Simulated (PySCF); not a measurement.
**Spin–spin coupling calculation, with input and output: C4H10GeSi**

System: C4H10GeSi.
Method: B3LYP/aug-cc-pVDZ indirect spin-spin coupling, non-relativistic, gas phase (PySCF 2.14.0).

The geometry comes from this level: GFN2-xTB. It belongs to a series of runs on one base structure; here: B3LYP/aug-cc-pVDZ; grid level 3; damp 0.1. Figures and captions count atoms from 1; the log counts them from 0 in places.

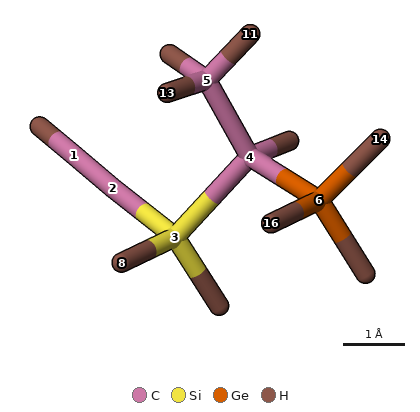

Fig. 1: The structure as given in the input (stick view, seen at a tilt; atoms are numbered from 1 in the order of the input). Sticks mark near contacts. Bond lengths as drawn: C–C 1.20 to 1.53 Å, C–Ge 1.98 Å, C–H 1.05 to 1.09 Å, C–Si 1.85 to 1.91 Å, Ge–H 1.50 Å and H–Si 1.47 Å.

## Results in brief

- outcome: converged
- total energy: −2524.913557 hartree
- HOMO: −7.68 eV
- LUMO: −0.48 eV
- dipole moment: 0.91 D
- hardware: 1 CPU thread, shared host
- wall time: 1.8 min
- peak memory: 1 GiB

Settings chosen away from the usual ones: B3LYP/aug-cc-pVDZ; grid level 3; damp 0.1. Spin–orbit coupling is left out, which matters for the heavy atoms.

## Input file
```
{"job": {"kind": "j", "xc": "B3LYP", "basis": "aug-cc-pVDZ", "scf": {"damp": 0.1}, "grid": 3}, "charge": 0, "multiplicity": 1}
C      3.530157    -0.179815    -0.178673
C      2.471022     0.366804    -0.021096
Si     0.816511     1.164779     0.213046
C     -0.484524    -0.183622    -0.151300
C     -0.284206    -1.425614     0.712809
Ge    -2.312930     0.530411     0.079061
H      4.460774    -0.651708    -0.317579
H      0.706602     1.629104     1.602567
H      0.680056     2.274196    -0.739823
H     -0.381180    -0.471708    -1.202350
H     -1.020109    -2.193773     0.469541
H      0.710133    -1.846156     0.565798
H     -0.394394    -1.180551     1.768795
H     -3.354682    -0.500127    -0.248922
H     -2.582882     1.722060    -0.789020
H     -2.567947     0.954665     1.493219
```

The first line tells a small driver script what to run in PySCF; the rest is the geometry in Å.

Launch command:
```bash
OMP_NUM_THREADS=1 python <driver script> task.json out
```

## Output
```
damping 0.10 in the first 6 cycles
final grid: 194376 points
cycle   1  E = -2524.8444544889  dE = -1.919e-01  |g| = 5.098e-01  |ddm| = 1.957e+01
cycle   2  E = -2524.8308529106  dE =  1.360e-02  |g| = 5.404e-01  |ddm| = 3.137e+00
cycle   3  E = -2524.7710270570  dE =  5.983e-02  |g| = 7.282e-01  |ddm| = 3.034e+00
cycle   4  E = -2524.5482098135  dE =  2.228e-01  |g| = 1.126e+00  |ddm| = 3.943e+00
cycle   5  E = -2523.9203667374  dE =  6.278e-01  |g| = 1.891e+00  |ddm| = 6.184e+00
cycle   6  E = -2519.1365282760  dE =  4.784e+00  |g| = 3.702e+00  |ddm| = 1.457e+01
cycle   7  E = -2501.6771497704  dE =  1.746e+01  |g| = 7.378e+00  |ddm| = 3.569e+01
cycle   8  E = -2520.5626897428  dE = -1.889e+01  |g| = 2.368e+00  |ddm| = 2.946e+01
cycle   9  E = -2518.0739127900  dE =  2.489e+00  |g| = 2.976e+00  |ddm| = 1.789e+01
cycle  10  E = -2524.5436281452  dE = -6.470e+00  |g| = 1.118e+00  |ddm| = 8.358e+00
cycle  11  E = -2524.8094271277  dE = -2.658e-01  |g| = 5.463e-01  |ddm| = 4.348e+00
cycle  12  E = -2524.8893485237  dE = -7.992e-02  |g| = 2.595e-01  |ddm| = 1.811e+00
cycle  13  E = -2524.9049475756  dE = -1.560e-02  |g| = 1.541e-01  |ddm| = 5.614e-01
cycle  14  E = -2524.9123620480  dE = -7.414e-03  |g| = 6.101e-02  |ddm| = 3.872e-01
cycle  15  E = -2524.9134131668  dE = -1.051e-03  |g| = 2.180e-02  |ddm| = 1.522e-01
cycle  16  E = -2524.9135517113  dE = -1.385e-04  |g| = 4.046e-03  |ddm| = 6.728e-02
cycle  17  E = -2524.9135569713  dE = -5.260e-06  |g| = 5.287e-04  |ddm| = 1.422e-02
cycle  18  E = -2524.9135570566  dE = -8.530e-08  |g| = 1.520e-04  |ddm| = 2.438e-03
cycle  19  E = -2524.9135570628  dE = -6.149e-09  |g| = 4.588e-05  |ddm| = 6.967e-04
cycle  20  E = -2524.9135570633  dE = -5.261e-10  |g| = 1.470e-05  |ddm| = 2.039e-04
converged SCF energy = -2524.9135570633

Indirect spin-spin couplings (Hz)
  i      j    bonds     total        FC       PSO       DSO        SD
  0 C    1 C    1    151.761   148.012     3.664     0.085         -
  0 C    2 Si   2     -9.129    -8.502    -0.344     0.068    -0.350
  0 C    3 C    3      1.770     1.863    -0.076    -0.016         -
  0 C    6 H    1    291.755   292.865    -1.590     0.480         -
  0 C    7 H    3      3.657     3.626     0.322    -0.291         -
  0 C    8 H    3      3.651     3.622     0.324    -0.295         -
  0 C   13 H    5      0.363     0.511     0.101    -0.249         -
  1 C    2 Si   1   -108.931  -109.972     1.779    -0.115    -0.623
  1 C    3 C    2     -0.033    -0.057    -0.034     0.059         -
  1 C    4 C    3      0.842     0.823    -0.026     0.045         -
  1 C    6 H    2     19.863    16.568     4.487    -1.192         -
  1 C    7 H    2      3.201     3.346    -0.061    -0.084         -
  1 C    8 H    2      3.048     3.200    -0.058    -0.094         -
  1 C    9 H    3      0.862     0.700    -0.014     0.176         -
  1 C   10 H    4     -0.317    -0.315     0.152    -0.154         -
  1 C   11 H    4      0.221    -0.026    -0.176     0.423         -
  1 C   13 H    4      3.026     3.259     0.082    -0.316         -
  1 C   14 H    4     -0.296    -0.155     0.049    -0.190         -
  1 C   15 H    4     -0.328    -0.189     0.055    -0.194         -
  2 Si   3 C    1    -58.262   -58.638     1.673    -0.155    -1.143
  2 Si   4 C    2      2.360     2.155     0.157    -0.021     0.069
  2 Si   6 H    3     -4.191    -4.253    -0.153     0.266    -0.051
  2 Si   7 H    1   -186.425  -186.821     0.785    -0.343    -0.046
  2 Si   8 H    1   -182.768  -183.050     0.663    -0.333    -0.048
  2 Si   9 H    2      7.356     7.196     0.309    -0.057    -0.093
  2 Si  10 H    3    -15.195   -15.193    -0.199     0.244    -0.047
  2 Si  11 H    3     -3.415    -3.481     0.083    -0.070     0.053
  2 Si  12 H    3     -2.778    -2.839     0.095    -0.082     0.048
  2 Si  13 H    3    -10.484   -10.880    -0.101     0.518    -0.021
  2 Si  14 H    3     -0.606    -0.647     0.007     0.009     0.024
  2 Si  15 H    3     -1.122    -1.182     0.007     0.030     0.023
  3 C    4 C    1     82.474    82.431    -0.248     0.291         -
  3 C    6 H    4     -0.827    -0.796     0.097    -0.127         -
  3 C    7 H    2      3.709     3.761    -0.063     0.011         -
  3 C    8 H    2      5.174     5.239    -0.084     0.018         -
  3 C    9 H    1    151.850   149.250     1.133     1.468         -
  3 C   10 H    2     -3.326    -3.641     0.186     0.128         -
  3 C   11 H    2     -3.182    -3.519     0.222     0.114         -
  3 C   12 H    2     -3.239    -3.571     0.162     0.171         -
  3 C   13 H    2      2.421     2.959     0.033    -0.572         -
  3 C   14 H    2      6.226     6.805     0.012    -0.591         -
  3 C   15 H    2      4.003     4.531     0.036    -0.564         -
  4 C    7 H    3      0.564     0.521     0.008     0.035         -
  4 C    8 H    3      4.528     4.785     0.113    -0.369         -
  4 C    9 H    2     -5.081    -5.328     0.177     0.070         -
  4 C   10 H    1    142.121   140.314     0.961     0.845         -
  4 C   11 H    1    145.026   143.339     0.867     0.820         -
  4 C   12 H    1    144.447   142.596     0.972     0.879         -
  4 C   13 H    3      1.059     1.112     0.007    -0.059         -
  4 C   14 H    3      5.345     6.012     0.120    -0.786         -
  4 C   15 H    3      0.432     0.510     0.012    -0.090         -
  6 H    7 H    4     -1.658    -1.263     0.707    -1.102         -
  6 H    8 H    4     -1.672    -1.273     0.709    -1.108         -
  6 H   10 H    6     -0.170    -0.024     0.499    -0.645         -
  6 H   13 H    6     -0.463    -0.003     0.349    -0.810         -
  6 H   14 H    6     -0.366     0.004     0.361    -0.731         -
  6 H   15 H    6     -0.384    -0.021     0.374    -0.738         -
  7 H    8 H    2      5.137     6.520     0.442    -1.825         -
  7 H    9 H    3      5.718     6.922     0.893    -2.096         -
  7 H   10 H    4     -0.711    -0.372     0.788    -1.126         -
  7 H   11 H    4     -0.209    -0.090     0.235    -0.354         -
  7 H   12 H    4      0.761     0.034    -0.554     1.280         -
  7 H   13 H    4     -2.028    -0.099     0.417    -2.345         -
  7 H   14 H    4     -0.469     0.008     0.134    -0.610         -
  7 H   15 H    4      1.234     0.199    -0.329     1.364         -
  8 H    9 H    3      0.967     0.688     0.003     0.276         -
  8 H   10 H    4      1.807     2.517     0.772    -1.481         -
  8 H   11 H    4     -0.870    -0.014     0.507    -1.363         -
  8 H   12 H    4     -0.880     0.049     0.543    -1.471         -
  8 H   13 H    4     -1.959    -0.095     0.388    -2.252         -
  8 H   14 H    4      1.561     0.476    -0.329     1.413         -
  8 H   15 H    4     -0.626     0.020     0.175    -0.821         -
  9 H   10 H    3      3.854     3.188     0.376     0.290         -
  9 H   11 H    3      3.427     2.834     0.363     0.230         -
  9 H   12 H    3     11.320    11.695     1.908    -2.283         -
  9 H   13 H    3      0.330     0.925     0.142    -0.737         -
  9 H   14 H    3     -0.587     0.044     0.133    -0.764         -
  9 H   15 H    3      3.964     7.112     0.938    -4.085         -
 10 H   11 H    2    -11.945   -11.910     2.055    -2.090         -
 10 H   12 H    2    -11.982   -12.150     2.052    -1.884         -
 10 H   13 H    4      1.079     0.082    -0.562     1.559         -
 10 H   14 H    4     -2.123     0.330     0.530    -2.983         -
 10 H   15 H    4     -0.741    -0.102     0.253    -0.891         -
 11 H   12 H    2    -12.196   -12.237     2.003    -1.962         -
 11 H   13 H    4     -0.875    -0.358     0.751    -1.268         -
 11 H   14 H    4      2.797     4.252     0.770    -2.225         -
 11 H   15 H    4     -0.951    -0.344     0.771    -1.379         -
 12 H   13 H    4     -0.596    -0.070     0.254    -0.780         -
 12 H   14 H    4     -2.188     0.256     0.553    -2.997         -
 12 H   15 H    4      0.948     0.038    -0.517     1.427         -
 13 H   14 H    2      1.282     4.956     0.610    -4.284         -
 13 H   15 H    2      1.110     4.651     0.582    -4.123         -
 14 H   15 H    2      0.566     4.191     0.594    -4.219         -
```

Hardware used: one thread of Arm Neoverse V2. The machine was shared with other jobs.
